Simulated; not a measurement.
Single-point calculation of RhB

System: RhB (P6₃/mmc, 8 atoms in the cell).
Method: DFT PBE, scalar-relativistic, plane waves, PAW, no spin polarisation.

The structure was built on a prototype by a generator; it need not be a known phase. It belongs to a series of runs on one base structure; here: stacking ABAC, relaxed, on a denser mesh.

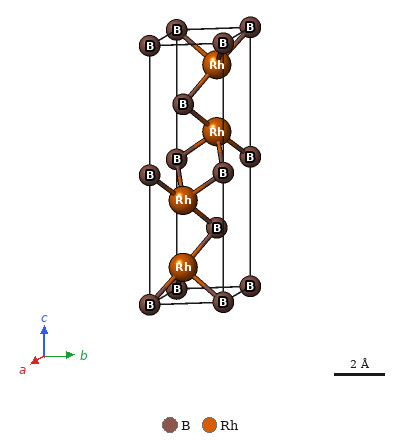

*The structure as given in the input (ball-and-stick view of the cell of the calculation, seen slightly off an axis).*

Near neighbours in the crystal (not all of them lie inside the picture): B has 6 Rh at 2.17 to 2.23 Å; Rh has 6 B at 2.17 to 2.23 Å.

The input:
```yaml
crystal:
  lattice:
    - [3.0176781686, 0.0, 0.0]
    - [-1.5088390843, 2.6133859544, 0.0]
    - [0.0, 0.0, 10.7597006768]
  atoms:
    - { symbol: B, position: [0.0, 0.0, 0.0] }
    - { symbol: Rh, position: [0.6666666667, 0.3333333333, 0.1206625637] }
    - { symbol: B, position: [0.3333333333, 0.6666666667, 0.25] }
    - { symbol: Rh, position: [0.6666666667, 0.3333333333, 0.3793374363] }
    - { symbol: B, position: [0.0, 0.0, 0.5] }
    - { symbol: Rh, position: [0.3333333333, 0.6666666667, 0.6206625637] }
    - { symbol: B, position: [0.6666666667, 0.3333333333, 0.75] }
    - { symbol: Rh, position: [0.3333333333, 0.6666666667, 0.8793374363] }
basis:
  ecutwfc: 420
kpoints:
  mp_grid: { grid: [21, 21, 10] }
hamiltonian:
  xc: pbe
scf:
  occupations: { method: gaussian, width: 0.1 }
output:
  forces: true
  stress: true
  eigenvalues: true
```

Launched with:
```bash
dft run input.yaml --threads 1 --pin off --max-ram 2560MiB --backend cpu --events-out ev --progress --plain --runs-dir out
```

Output:
```
Engine: dft, aarch64-unknown-linux-gnu
Pseudopotentials: kind: paw
Pseudopotential: B, paw, valence charge 3, recommended cutoff 420 eV (normal), B.paw
Pseudopotential: Rh, paw, valence charge 17, recommended cutoff 420 eV (normal), Rh.paw
Functional definition: PBE
  parameter kappa = 0.804
  parameter beta = 0.06672455060314922
  exchange = pbe_x(kappa = kappa, mu = beta*pi^2/3)
  correlation = pbe_c(beta = beta)
Crystal: 8 atoms, lattice volume = 84.855 Å³
Basis set: ecut = 420 eV, 1643 PW (Γ), exchange–correlation on 48×48×144 points (8 copies of the dense FFT grid, shifted against one another)
Bands: 48, of which v1, the nominal top of the filled ones, is band 40 counted from 1 (39 counted from 0)
Symmetry: 24 space group operations
Space group: P63/mmc (ITA 194), of the structure as read, at distance tolerance 4.4e-5 Å
k-points: 288 of 4410
Non-local potential: B, projectors of the file, l = 0: 2, l = 1: 2, l = 2: 1
Non-local potential: Rh, projectors of the file, l = 0: 3, l = 1: 2, l = 2: 2, l = 3: 1
PAW form: soft (Blöchl's): semilocal exchange-correlation on the pseudo side does not see the compensation charge
PAW one-centre angular grid: B, 110 points (default); XC on 64 Gauss nodes
PAW one-centre angular grid: Rh, 590 points (default); XC on 64 Gauss nodes
Initial density: superposition of atomic densities (neutral atoms: chi_scale 0, normalization atom), corrected by the library's trained network
Initial wavefunctions: pseudopotential atomic-orbital guess
Functional: x = pbe(κ = 0.804, μ = 0.2195149727645171), c = pbe(β = 0.06672455060314922)
SCF iter   1: F=—  HF=-26236.022209 eV  |F-HF|=—  |Δ(HF+E_count)|=         —  Δρ=5.76e-3  dr2=1.06e-2  ethr=1.77e-3  ⟨swp⟩=5.2  Hψ=48708  notcnv=0
preconditioner: auto → Kerker (q_TF=auto, 2.702 Å⁻¹)  [metal: Δε(μ)=0.006 eV  Ē_g=6.835 eV  σ=0.100 eV  W_gap=0.03  n_scr=38 (ndim 8)  ℏωp=27.9 eV  f_vac=0.000  D(μ)=2.26/eV (n_scr^D=6)]
SCF iter   2: F=—  HF=-26236.022958 eV  |F-HF|=—  |Δ(HF+E_count)|=   7.49e-4  Δρ=3.06e-3  dr2=3.75e-3  ethr=1.32e-5  ⟨swp⟩=1.9  Hψ=17150  notcnv=0
SCF iter   3: F=—  HF=-26236.022781 eV  |F-HF|=—  |Δ(HF+E_count)|=   1.77e-4  Δρ=5.43e-4  dr2=2.05e-4  ethr=4.69e-6  ⟨swp⟩=2.8  Hψ=24645  notcnv=0
SCF iter   4: F=—  HF=-26236.022759 eV  |F-HF|=—  |Δ(HF+E_count)|=   2.24e-5  Δρ=1.48e-4  dr2=1.61e-5  ethr=2.56e-7  ⟨swp⟩=2.1  Hψ=18969  notcnv=0
SCF iter   5: F=—  HF=-26236.022803 eV  |F-HF|=—  |Δ(HF+E_count)|=   4.47e-5  Δρ=5.63e-5  dr2=1.69e-6  ethr=2.02e-8  ⟨swp⟩=2.6  Hψ=20192  notcnv=0
SCF iter   6: F=—  HF=-26236.022804 eV  |F-HF|=—  |Δ(HF+E_count)|=   2.78e-7  Δρ=1.94e-5  dr2=1.36e-7  ethr=2.12e-9  ⟨swp⟩=2.2  Hψ=21017  notcnv=0
SCF iter   7: F=-26236.022804 eV  HF=-26236.022804 eV  |F-HF|=1.96e-10  |Δ(HF+E_count)|=   2.83e-8  Δρ=3.56e-6  dr2=1.17e-8  ethr=1.25e-10  ⟨swp⟩=7.2  Hψ=49512  notcnv=0
SCF 1 converged in 7 iterations: F = -26236.022804 eV  dr2 = 1.17e-8
  greatest PAW one-centre occupation: 1.000 electrons in one spin orbital (limit 2), on the Rh atom at site 7 (counted from 0), in its partial waves of l = 0
```

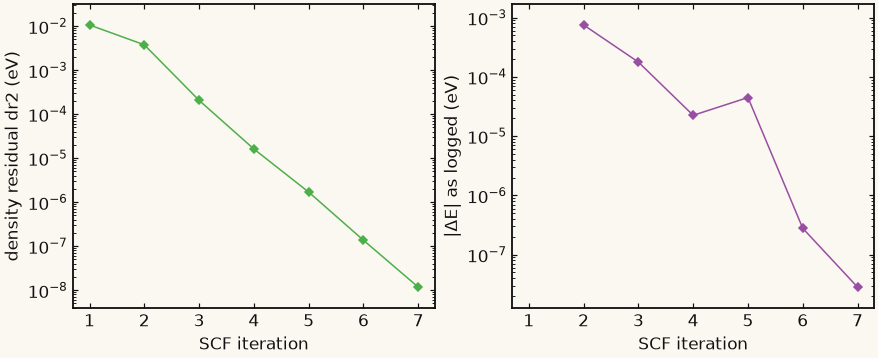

*Convergence of the self-consistent field: density residual dr2 and size of the energy change against the SCF iteration.*

The residual falls at every step.

```
SCF converged after 7 iterations
Free energy (F): -26236.022804 eV
Harris-Foulkes:  -26236.022804 eV  (|F-HF|=1.96e-10)
Internal energy: -26236.011345 eV  (E = F + TS)
E sigma→0 (E₀):  -26236.017074 eV
Entropy (-TS):   -0.011459 eV (-1.432 meV/atom)
Fermi energy:    18.150763 eV
--- Per-component energies (eV) ---
  E_band       = -515.854264
  E_kinetic    = 2481.828562
  E_local      = -7638.377478  (includes V_loc(G=0)·N_el)
  E_nonlocal   = 1467.879518
  E_hartree    = 2768.346088
  E_xc         = -1015.501105
  E_vxc        = -1266.343038  (∫ρ·V_xc dr)
  E_paw        = -14663.374101  (= ΣΔE_a)
  E_vpaw       = -1097.541045  (= ΣTr[D̂ρ^β])
  E_aug_tail   = 0.003380  (compensation charges beyond the density's cutoff)
  E_ewald      = -9636.816209
  E_smearing   = -0.011459  (= −TS)
  E_closure    = 0.000000  (closes the sum)
  Σ components = -26236.022804   (vs F -26236.022804, Δ=0.00e0)
--- Forces (eV/Å), atoms counted from 1 ---
  atom   1  B     -0.00000000     0.00000000     0.00000000
  atom   2  Rh    -0.00000000     0.00000000     0.00482343
  atom   3  B     -0.00000000     0.00000000     0.00000000
  atom   4  Rh    -0.00000000     0.00000000    -0.00482343
  atom   5  B     -0.00000000    -0.00000000     0.00000000
  atom   6  Rh    -0.00000000    -0.00000000     0.00482343
  atom   7  B      0.00000000     0.00000000     0.00000000
  atom   8  Rh    -0.00000000     0.00000000    -0.00482343
  max |Σ_I F_I| component: 6.48e-17 eV/Å
--- Stress (GPa, compression-positive) ---
       -0.008875       0.000000       0.000000
        0.000000      -0.008875       0.000000
        0.000000       0.000000       0.031974
  P = ⅓ Tr σ = 0.0047 GPa (0.047 kbar)
--- Band table (eV; the first three rows and the last of 288) ---
  k-point 0: bands = ["-60.8464", "-60.8384", "-60.8337", "-60.8257", "-29.0080", "-28.9201", "-28.8607", "-28.7713", "-28.6318", "-28.6318", "-28.6222", "-28.6222", "-28.6179", "-28.6179", "-28.6083", "-28.6083", "6.5143", "7.6431", "8.0134", "10.7708", "10.8244", "12.5405", "13.2732", "13.2732", "13.6744", "13.7706", "13.9183", "13.9183", "14.2907", "14.2907", "15.0931", "15.0931", "15.1394", "15.1394", "15.9070", "15.9070", "16.0110", "16.0110", "16.6485", "16.6485", "18.6894", "19.2786", "19.4539", "20.4158", "21.4047", "21.4047", "23.6605", "23.6605"]
  k-point 1: bands = ["-60.8463", "-60.8389", "-60.8332", "-60.8258", "-29.0067", "-28.9251", "-28.8557", "-28.7727", "-28.6316", "-28.6316", "-28.6228", "-28.6228", "-28.6172", "-28.6172", "-28.6084", "-28.6084", "6.5280", "7.5310", "8.1432", "10.4890", "11.0968", "12.5242", "13.2818", "13.2818", "13.6733", "13.7633", "13.8719", "13.8719", "14.3430", "14.3430", "15.0818", "15.0818", "15.1485", "15.1485", "15.8333", "15.8333", "16.0790", "16.0790", "16.6395", "16.6395", "18.6983", "19.2246", "19.5183", "20.3988", "21.4376", "21.4376", "23.4179", "23.4179"]
  k-point 2: bands = ["-60.8459", "-60.8400", "-60.8321", "-60.8261", "-29.0027", "-28.9365", "-28.8441", "-28.7768", "-28.6312", "-28.6312", "-28.6242", "-28.6242", "-28.6158", "-28.6158", "-28.6088", "-28.6088", "6.5691", "7.3441", "8.3834", "10.1770", "11.3803", "12.4740", "13.3076", "13.3076", "13.6707", "13.7439", "13.7754", "13.7754", "14.4559", "14.4559", "15.0484", "15.0484", "15.1760", "15.1760", "15.7198", "15.7198", "16.1762", "16.1762", "16.6130", "16.6130", "18.7245", "19.1352", "19.6374", "20.3491", "21.5348", "21.5348", "23.0831", "23.0831"]
  k-point 287: bands = ["-60.8232", "-60.8232", "-60.8106", "-60.8106", "-28.9352", "-28.9352", "-28.8017", "-28.8017", "-28.7646", "-28.7646", "-28.7437", "-28.7437", "-28.7374", "-28.7374", "-28.7349", "-28.7349", "10.0630", "10.0630", "10.5156", "10.5156", "12.0751", "12.0751", "12.5141", "12.5141", "12.6723", "12.6723", "13.4868", "13.4868", "13.5373", "13.5373", "14.5057", "14.5057", "15.6721", "15.6721", "17.0349", "17.0349", "17.8582", "17.8582", "17.8717", "17.8717", "18.7753", "18.7753", "19.1156", "19.1156", "21.2642", "21.2642", "21.4656", "21.4656"]
```

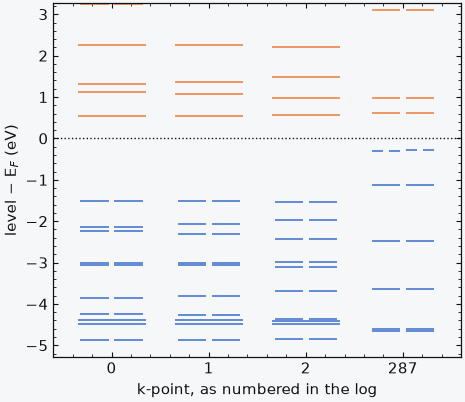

*Kohn–Sham levels near the Fermi level (dotted) at the few k-points that the log prints; levels within 0.02 eV of each other stand side by side.*

The system is metallic on the full mesh.

Key numbers:

- outcome: converged
- space group (tolerance 0.01 Å): P6₃/mmc (194)
- electrons treated: 80
- free energy: −26236.0228 eV
- Fermi energy: 18.151 eV
- gap on the k-point mesh: none (metallic)
- pressure: 0.00 GPa
- largest force (length of the vector): 0.005 eV/Å
- hardware: 1 thread of Arm Neoverse V1, 24 GiB of memory available, shared host
- wall time: 57 s
- peak memory: 0.92 GiB
